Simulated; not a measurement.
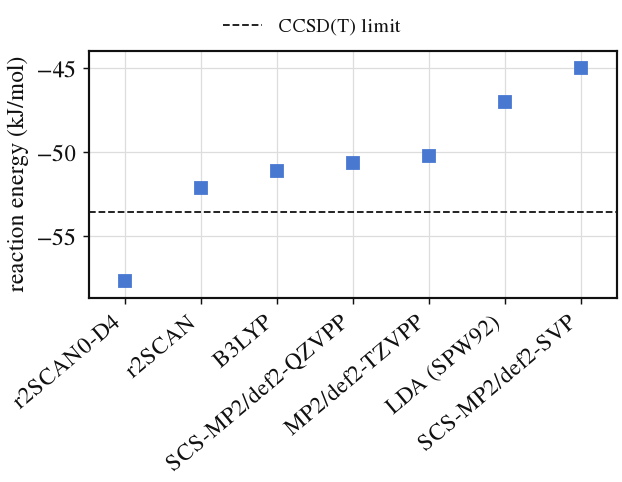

Electronic reaction energy of GaH₂OCl ([OH][GaH][Cl]) + HCl (Cl) → GaHCl₂ ([Cl][GaH][Cl]) + H₂O (O) (SMILES in brackets) at several levels (functionals in def2-TZVPP unless a basis is named), isolated molecules at PBE0-D4 triple-zeta geometries, minima by their frequencies, no zero-point or thermal terms. The line is frozen-core CCSD(T) at the basis limit (MP2 extrapolated from triple and quadruple zeta, plus CCSD(T) less MP2 in a smaller set). No dispersion term is added to r2SCAN and B3LYP. The distance of SCS-MP2/def2-QZVPP, MP2/def2-TZVPP and SCS-MP2/def2-SVP to the limit includes basis error. The limit lies 4.5 kJ/mol from CCSD(T)/def2-TZVPP, so the line itself is uncertain by a part of that.

**Which level comes closest to the line (CCSD(T) limit), and which misses most?**

Closest r2SCAN (−52.1 kJ/mol), against −53.6 kJ/mol; farthest SCS-MP2/def2-SVP (−45.0 kJ/mol).

**Give the values.**

```
             level  kJ/mol  less CCSD(T) limit
        r2SCAN0-D4   −57.7                −4.1
            r2SCAN   −52.1                 1.5
             B3LYP   −51.1                 2.5
SCS-MP2/def2-QZVPP   −50.7                 2.9
    MP2/def2-TZVPP   −50.2                 3.4
       LDA (SPW92)   −47.0                 6.6
  SCS-MP2/def2-SVP   −45.0                 8.6
     CCSD(T) limit   −53.6                 0.0
```

Known limits of this run: no scalar relativity up to krypton; outer-core shells are correlated without core-valence functions, which makes the correlated values less sure.
